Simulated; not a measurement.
# Lu3NbF: a trial structure relaxed

The task: take a trial cell of Lu3NbF to zero force and stress.

Computed with an electronic-structure code (DFT PBE, scalar-relativistic, plane waves, PAW, unless a step's input says otherwise).

1 further run of the same task is left out (set aside as unsound or not needed).

## 1. Starting point

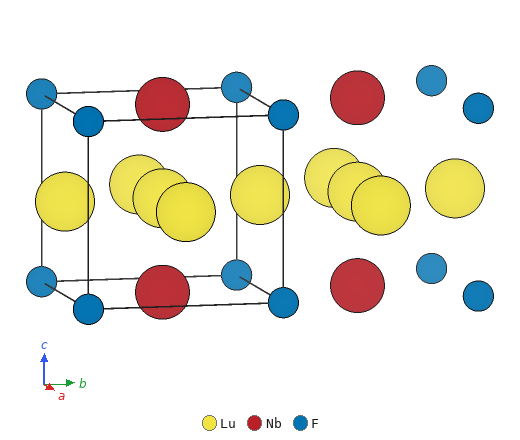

Start, viewed slightly off an axis; lutetium yellow, niobium red, fluorine blue. 1×2×1 cells are drawn. Atoms on the faces are drawn again on the opposite ones.

As a file:

```cif
data_structure
_symmetry_space_group_name_H-M 'P 1'
_symmetry_Int_Tables_number 1
_cell_length_a 4.7222
_cell_length_b 4.7222
_cell_length_c 4.4672
_cell_angle_alpha 90.000
_cell_angle_beta 90.000
_cell_angle_gamma 90.000
_cell_volume 99.62
loop_
_atom_site_label
_atom_site_type_symbol
_atom_site_fract_x
_atom_site_fract_y
_atom_site_fract_z
_atom_site_occupancy
Lu1 Lu 0.50000 0.00000 0.50000 1
Lu2 Lu 0.00000 0.50000 0.50000 1
Lu3 Lu 0.50000 0.50000 0.50000 1
Nb1 Nb 0.50000 0.50000 0.00000 1
F1 F 0.00000 0.00000 0.00000 1
```

Recipe of the guess: random cell by space group and Wyckoff sites (P4/mmm, No. 123). Its size is a rough estimate.

## 2. Probe: one point on a coarse mesh

Contents of input.yaml:

```yaml
crystal:
  lattice:
    - [4.72224722, 0.0, 0.0]
    - [0.0, 4.72224722, 0.0]
    - [0.0, 0.0, 4.46722918]
  atoms:
    - { symbol: Lu, position: [0.5, 0.0, 0.5] }
    - { symbol: Lu, position: [0.0, 0.5, 0.5] }
    - { symbol: Lu, position: [0.5, 0.5, 0.5] }
    - { symbol: Nb, position: [0.5, 0.5, 0.0] }
    - { symbol: F, position: [0.0, 0.0, 0.0] }
basis:
  ecutwfc: 420
kpoints:
  mp_grid: { grid: [4, 4, 4] }
hamiltonian:
  xc: pbe
scf:
  occupations: { method: gaussian, width: 0.1 }
  lower_state_search: "off"
output:
  forces: true
  stress: true
  eigenvalues: true
```

Launch:

```sh
dft run input.yaml --threads 1 --pin off --max-ram 2560MiB --backend cpu --events-out ev --progress --plain --runs-dir out
```

Log (excerpt; [...] marks lines left out):

```text
Warning: RAYON_NUM_THREADS=1 ignored (pool sized by the plan → 1); use --threads N
[...]
Pseudopotentials: kind: paw
Pseudopotential: Lu, paw, valence charge 25, recommended cutoff 420 eV (normal), Lu.paw
Pseudopotential: Nb, paw, valence charge 13, recommended cutoff 420 eV (normal), Nb.paw
Pseudopotential: F, paw, valence charge 7, recommended cutoff 420 eV (normal), F.paw
Functional definition: PBE
[...]
Crystal: 5 atoms, lattice volume = 99.618 Å³
Basis set: ecut = 420 eV, 1943 PW (Γ), exchange–correlation on 64×64×60 points (8 copies of the dense FFT grid, shifted against one another)
Bands: 57, of which v1, the nominal top of the filled ones, is band 48 counted from 1 (47 counted from 0)
Symmetry: 16 space group operations
[...]
SCF converged after 12 iterations
Free energy (F): -49545.527070 eV
[...]
E sigma→0 (E₀):  -49545.509034 eV
Entropy (-TS):   -0.036071 eV (-7.214 meV/atom)
Fermi energy:    15.386019 eV
[...]
--- Forces (eV/Å), atoms counted from 1 ---
  atom   1  Lu     0.00000000    -0.00000000     0.00000000
  atom   2  Lu     0.00000000     0.00000000     0.00000000
  atom   3  Lu     0.00000000     0.00000000     0.00000000
  atom   4  Nb    -0.00000000     0.00000000     0.00000000
  atom   5  F     -0.00000000     0.00000000     0.00000000
[...]
--- Stress (GPa, compression-positive) ---
       34.463486       0.000000       0.000000
        0.000000      34.463486       0.000000
        0.000000       0.000000      32.493289
  P = ⅓ Tr σ = 33.8068 GPa (338.068 kbar)
--- Band table (eV; the first three rows and the last of 18) ---
[...]
```

Wall time 24 s (1 thread of Intel Xeon at 2.50GHz (Skylake/Cascade Lake), shared host); peak memory 0.43 GiB.

The probe gives pressure 33.8 GPa, largest force 0.00 eV/Å, gap on this mesh none (metal). A cheap, loose relaxation comes first.

[end of part 1 of 3]
